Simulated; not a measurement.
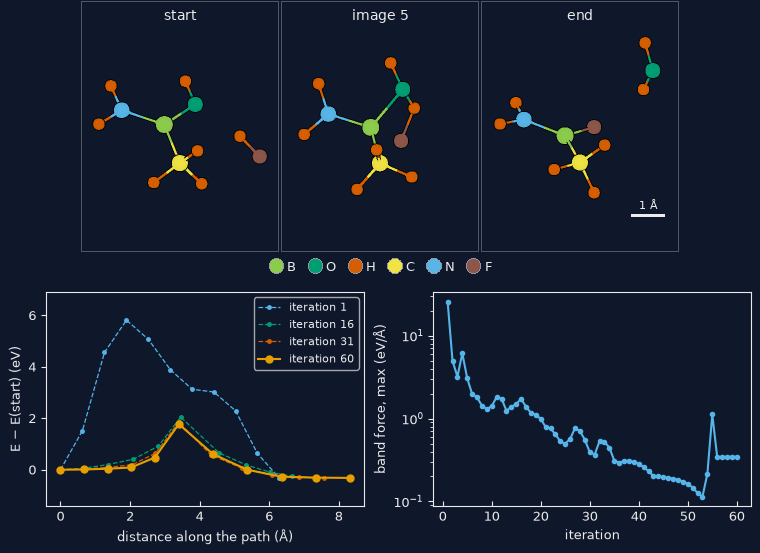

A nudged-elastic-band calculation for CH7BFNO. Images are numbered from 0 (start) to 10 (end). The plot follows the band through its iterations. The picture is a ball-and-stick view, seen from a free direction.

Theory: RHF/6-31G* in the program. Run with 9 movable images; climbing image from the first iteration; force threshold 0.05 eV/Å; iteration limit 60; optimiser FIRE; starting path through a guess of the saddle point.

**How did the profile develop, and is the result final?**

The result isn't final. The band hadn't converged when the run stopped after 60 iterations. The largest component of the band force went from 26 to 0.35 eV/Å. The barrier read from it is provisional, though the highest image hardly moved in the last two iterations. The first iteration put the highest image at 5.81 eV. The energy climbs by 1.77 eV to image 5 and then falls by 2.09 eV, so the end point sits at −0.32 eV.

Limits of the set-up: Hartree-Fock leaves out electron correlation.

Cost: 15 min on 1 thread of Arm Neoverse V1, on a shared host, peak memory 0.18 GiB.
